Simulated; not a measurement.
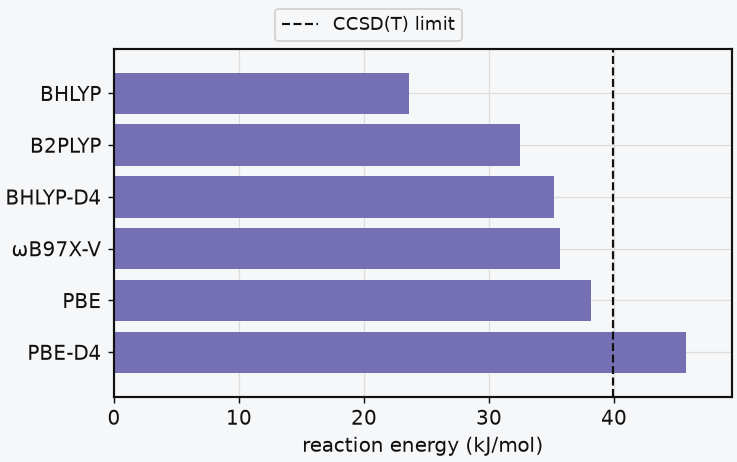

Electronic reaction energy of Si₂H₆SO (O[SiH2][SiH2]S) + H₂ ([H][H]) → Si₂H₆O (O[SiH2][SiH3]) + H₂S (S) (SMILES in brackets) at several levels (functionals in def2-TZVPP unless a basis is named), isolated molecules at PBE0-D4 triple-zeta geometries, minima by their frequencies, no zero-point or thermal terms. The line is frozen-core CCSD(T) at the basis limit (MP2 extrapolated from triple and quadruple zeta, plus CCSD(T) less MP2 in a smaller set). B2PLYP holds a correlation term that converges slowly with the basis, so part of the distance to the limit is basis error. No dispersion term is added to BHLYP, B2PLYP and PBE. The limit lies 6.3 kJ/mol from CCSD(T)/def2-TZVPP, so the line itself is uncertain by a part of that.

### Which level comes closest to the line (CCSD(T) limit), and which misses most?

Closest PBE (38.1 kJ/mol), against 39.9 kJ/mol; farthest BHLYP (23.6 kJ/mol).

### Give the values.

```
        level  kJ/mol  less CCSD(T) limit
        BHLYP    23.6               −16.3
       B2PLYP    32.5                −7.4
     BHLYP-D4    35.2                −4.8
      ωB97X-V    35.7                −4.3
          PBE    38.1                −1.8
       PBE-D4    45.7                 5.8
CCSD(T) limit    39.9                 0.0
```

Note: one conformer of each flexible molecule.
